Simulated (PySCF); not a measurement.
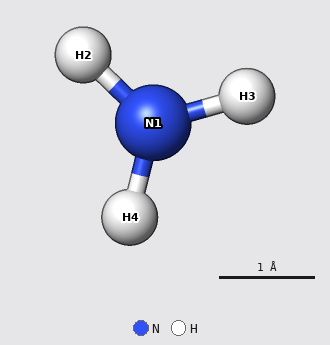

The starting structure (ball-and-stick view, seen on its broad side; atoms are numbered from 1 in the order of the input). Bond lengths as drawn: H–N 1.03 Å.

**Run report: NH$_{3}$ (charge +1), geometry relaxation**

NH$_{3}$, charge +1, multiplicity 2, SMILES [NH3+], computed with M11-L/pc-2, UKS, COSMO solvent toluene (PySCF 2.14.0).

The geometry comes from this level: GFN2-xTB. Figures and captions count atoms from 1; the log counts them from 0 in places.

The input (input.py):
```python
from pyscf import gto, dft, solvent
from pyscf.geomopt.geometric_solver import kernel as optimise

system = gto.Mole()
system.atom = 'N 0.000140 -0.000820 -0.000330; H 0.510700 -0.238750 0.859300; H -0.995460 -0.239520 -0.089810; H 0.484620 0.479080 -0.769160'
system.basis = 'pc-2'
system.max_memory = 1860
system.charge = 1
system.spin = 1
system.verbose = 3
system.build()

mf = dft.UKS(system)
mf.xc = 'm11-l'
mf = mf.density_fit(auxbasis='cc-pvdz-jkfit')
mf = mf.PCM()
mf.with_solvent.method = 'COSMO'
mf.with_solvent.eps = 2.3741  # toluene
mf.max_cycle = 100
converged, mol_eq = optimise(mf, maxsteps=50, convergence_set='NWCHEM_LOOSE')
print('converged:', converged)
print(mol_eq.tostring())

mf.reset(mol_eq)
system = mol_eq
mf.kernel()
e_final = mf.e_tot
print('E(%s) = %.9f' % ('M11-L', e_final))
```

Machine: 1 thread of AMD EPYC (Zen 3), 192 GiB of memory available, shared host.

Command:
```bash
OMP_NUM_THREADS=1 python input.py
```

Log:
```
#|     Arguments passed to driver run_optimizer():      |#
convergence_set           NWCHEM_LOOSE
customengine              <pyscf.geomopt.geometric_solver.PySCFEngine object>
maxiter                   50
----------------------------------------------------------
Custom engine selected.
Bonds will be generated from interatomic distances less than 1.20 times sum of covalent radii
12 internal coordinates being used (instead of 12 Cartesians)
Internal coordinate system (atoms numbered from 1):
Distance 1-2
Distance 1-3
Distance 1-4
Angle 2-1-4
Angle 3-1-4
Out-of-Plane 1-2-3-4
Translation-X 1-4
Translation-Y 1-4
Translation-Z 1-4
Rotation-A 1-4
Rotation-B 1-4
Rotation-C 1-4
<class 'geometric.internal.Distance'> : 3
<class 'geometric.internal.Angle'> : 2
<class 'geometric.internal.OutOfPlane'> : 1
<class 'geometric.internal.TranslationX'> : 1
<class 'geometric.internal.TranslationY'> : 1
<class 'geometric.internal.TranslationZ'> : 1
<class 'geometric.internal.RotationA'> : 1
<class 'geometric.internal.RotationB'> : 1
<class 'geometric.internal.RotationC'> : 1
> ===== Optimization Info: ====
> Job type: Energy minimization
> Maximum number of optimization cycles: 50
> Initial / maximum trust radius (Angstrom): 0.100 / 0.300
> Convergence Criteria:
> Will converge when all 5 criteria are reached:
>  |Delta-E| < 1.00e-06
>  RMS-Grad  < 3.00e-03
>  Max-Grad  < 4.50e-03
>  RMS-Disp  < 3.60e-03
>  Max-Disp  < 5.40e-03
> === End Optimization Info ===

Geometry optimization cycle 1
Cartesian coordinates (Angstrom)
 Atom        New coordinates             dX        dY        dZ
   N   0.000140  -0.000820  -0.000330    0.000000  0.000000  0.000000
   H   0.510700  -0.238750   0.859300    0.000000  0.000000  0.000000
   H  -0.995460  -0.239520  -0.089810    0.000000  0.000000  0.000000
   H   0.484620   0.479080  -0.769160    0.000000  0.000000  0.000000

WARN: Mole.unit (angstrom) is changed to Bohr

WARN: PCM is an experimental feature. It is still in testing.
Features and APIs may be changed in the future.

WARN: HOMO -0.298262424764143 >= LUMO -0.298262424764133

converged SCF energy = -56.2541013694226  <S^2> = 0.75432112  2S+1 = 2.0043165
--------------- PCMDFUKS_Scanner (+PCM) gradients ---------------
         x                y                z
0 N    -0.0000558345    -0.0001483828    -0.0000444391
1 H     0.0041238559    -0.0018887111     0.0070863832
2 H    -0.0081357810    -0.0018991978    -0.0007619328
3 H     0.0039719024     0.0039371355    -0.0062519275
----------------------------------------------
cycle 1: E = -56.2541013694  dE = -56.2541  norm(grad) = 0.0145451
Step    0 : Gradient = 7.273e-03/8.414e-03 (rms/max) Energy = -56.2541013694
Hessian Eigenvalues: 4.50000e-02 5.00000e-02 5.00000e-02 ... 4.31261e-01 4.31292e-01 4.31352e-01

Geometry optimization cycle 2
Cartesian coordinates (Angstrom)
 Atom        New coordinates             dX        dY        dZ
   N   0.000983   0.000060  -0.000314    0.000843  0.000880  0.000016
   H   0.508096  -0.236732   0.849323   -0.002604  0.002018 -0.009977
   H  -0.984404  -0.237860  -0.087590    0.011056  0.001660  0.002220
   H   0.479383   0.474487  -0.762608   -0.005237 -0.004593  0.006552

WARN: PCM is an experimental feature. It is still in testing.
Features and APIs may be changed in the future.

converged SCF energy = -56.2543464362659  <S^2> = 0.7542466  2S+1 = 2.0042421
--------------- PCMDFUKS_Scanner (+PCM) gradients ---------------
         x                y                z
0 N     0.0000472298     0.0000482388    -0.0000500915
1 H    -0.0001318707     0.0000409984    -0.0000640550
2 H     0.0000945018     0.0000298842    -0.0000086299
3 H    -0.0000413311    -0.0000754829     0.0001034442
----------------------------------------------
cycle 2: E = -56.2543464363  dE = -0.000245067  norm(grad) = 0.000241341
Step    1 : Displace = 8.939e-03/1.037e-02 (rms/max) Trust = 1.000e-01 (=) Grad = 1.207e-04/1.522e-04 (rms/max) E (change) = -56.2543464363 (-2.451e-04) Quality = 0.997
Hessian Eigenvalues: 4.50001e-02 4.98939e-02 5.00000e-02 ... 4.31243e-01 4.31282e-01 4.37975e-01

Geometry optimization cycle 3
Cartesian coordinates (Angstrom)
 Atom        New coordinates             dX        dY        dZ
   N   0.001228  -0.000481  -0.000003    0.000245 -0.000541  0.000311
   H   0.510096  -0.237178   0.848771    0.002000 -0.000446 -0.000552
   H  -0.984304  -0.238691  -0.086182    0.000100 -0.000831  0.001408
   H   0.478356   0.474482  -0.762968   -0.001026 -0.000005 -0.000360

WARN: PCM is an experimental feature. It is still in testing.
Features and APIs may be changed in the future.

converged SCF energy = -56.2543469095238  <S^2> = 0.75424748  2S+1 = 2.004243
--------------- PCMDFUKS_Scanner (+PCM) gradients ---------------
         x                y                z
0 N    -0.0000189704    -0.0000041709     0.0000204441
1 H    -0.0000293657     0.0000381952     0.0000138896
2 H    -0.0000050066     0.0000265154    -0.0000627094
3 H     0.0000177672    -0.0000144663     0.0000097007
----------------------------------------------
cycle 3: E = -56.2543469095  dE = -4.73258e-07  norm(grad) = 9.2677e-05
```

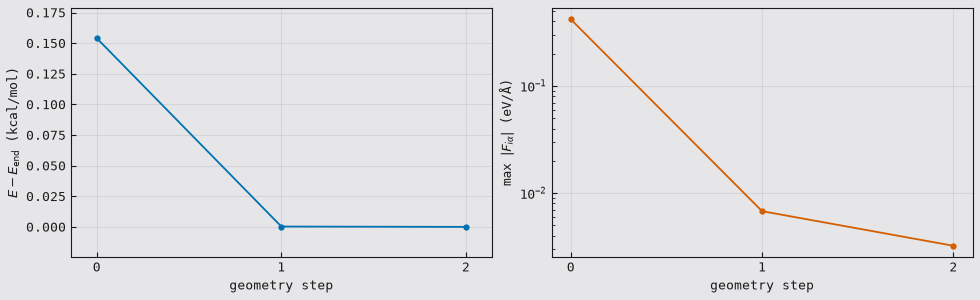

Progress of the relaxation, step by step (steps are counted from 0). The energy falls by 0.15 kcal/mol in 2 geometry steps. The largest force component goes from 0.42 to 0.0032 eV/Å. The largest moves after the best rigid fit, 0.010 Å, are those of H2, H3 and H4. Largest moves by element: H 0.010 Å, N 0.001 Å. Distances before and after: N1–H2 1.028 → 1.018 Å. (Atoms are counted from 1 in the order of the input.)

```
Step    2 : Displace = 2.249e-04/2.990e-04 (rms/max) Trust = 1.414e-01 (+) Grad = 4.634e-05/6.827e-05 (rms/max) E (change) = -56.2543469095 (-4.733e-07) Quality = 1.675
Hessian Eigenvalues: 4.50001e-02 4.98939e-02 5.00000e-02 ... 4.31243e-01 4.31282e-01 4.37975e-01
Converged! =D

converged: True
N           0.00122804       -0.00048136       -0.00000318
H           0.51009597       -0.23717796        0.84877066
H          -0.98430367       -0.23869118       -0.08618235
H           0.47835639        0.47448165       -0.76296755

WARN: PCM is an experimental feature. It is still in testing.
Features and APIs may be changed in the future.

WARN: HOMO -0.301191390647755 >= LUMO -0.301191390647748

converged SCF energy = -56.2543469095228  <S^2> = 0.75424745  2S+1 = 2.004243
E(M11-L) = -56.254346910
```

Trajectory as extended XYZ (Å, eV, eV/Å), 3 frames, from step=0 to step=2:
```
4
Properties=species:S:1:pos:R:3:forces:R:3 step=0 energy=-1530.75208
N     0.0001   -0.0008   -0.0003    0.0029   0.0076   0.0023
H     0.5107   -0.2387    0.8593   -0.2121   0.0971  -0.3644
H    -0.9955   -0.2395   -0.0898    0.4184   0.0977   0.0392
H     0.4846    0.4791   -0.7692   -0.2042  -0.2025   0.3215
4
Properties=species:S:1:pos:R:3:forces:R:3 step=1 energy=-1530.75875
N     0.0010    0.0001   -0.0003   -0.0024  -0.0025   0.0026
H     0.5081   -0.2367    0.8493    0.0068  -0.0021   0.0033
H    -0.9844   -0.2379   -0.0876   -0.0049  -0.0015   0.0004
H     0.4794    0.4745   -0.7626    0.0021   0.0039  -0.0053
4
Properties=species:S:1:pos:R:3:forces:R:3 step=2 energy=-1530.75876
N     0.0012   -0.0005    0.0000    0.0010   0.0002  -0.0011
H     0.5101   -0.2372    0.8488    0.0015  -0.0020  -0.0007
H    -0.9843   -0.2387   -0.0862    0.0003  -0.0014   0.0032
H     0.4784    0.4745   -0.7630   -0.0009   0.0007  -0.0005
```

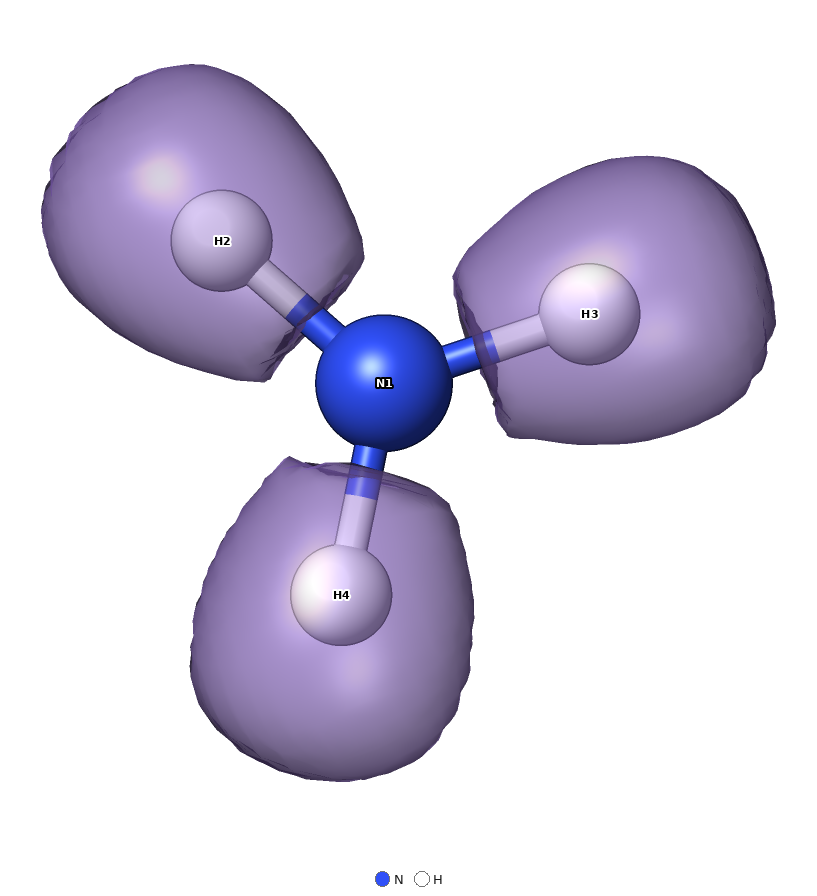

Isosurface of the ELF at 0.85 (purple), seen face on. Core shells and regions of very low density are left out. Along the contacts the grid gives the following. N–H (1.02 Å): the ELF climbs to about 1 towards the hydrogen, as it does in any bond to H; a covalent bond by its length.

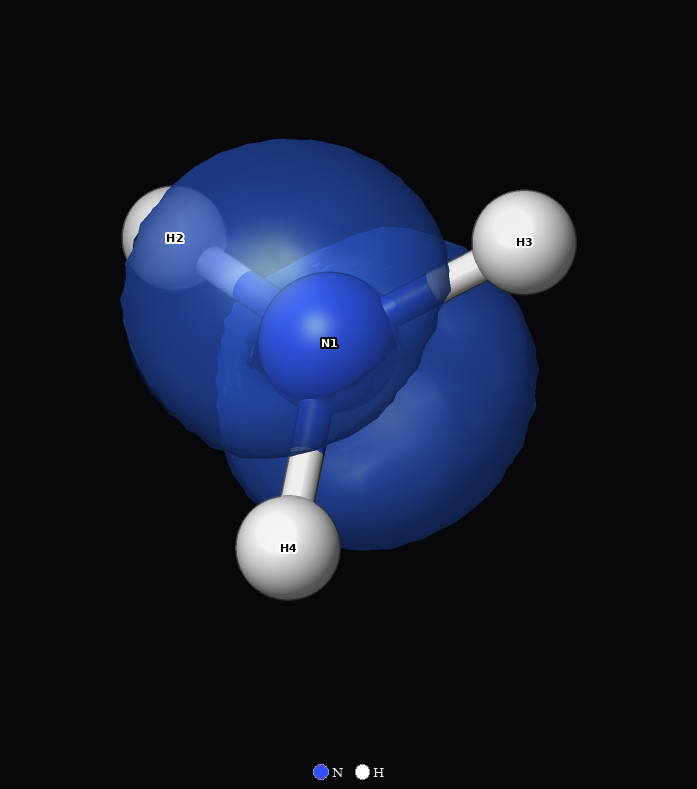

Isosurfaces of the spin density at +0.08 (blue) and −0.08 e/Å³ (red), seen at a tilt. The unpaired spin (1 electron) lies mostly on N1 (about 0.9), in electrons by Hirshfeld's partition. Only one sign reaches the isovalue.

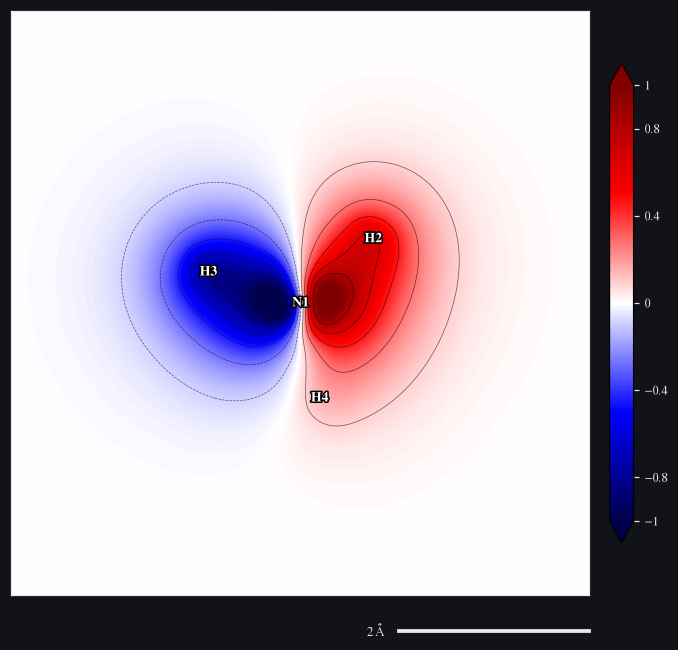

The HOMO (β) on the molecular plane (values in Å⁻³ᐟ²; the overall sign is arbitrary). Its energy is −18.82 eV.

Key numbers:

| quantity | value |
| --- | --- |
| outcome | converged |
| total energy | −56.254347 hartree |
| solvation energy | −0.064634 hartree |
| basis functions | 72 |
| ⟨S²⟩ | 0.754 |
| wall time | 45 s |
| peak memory | 0.53 GiB |
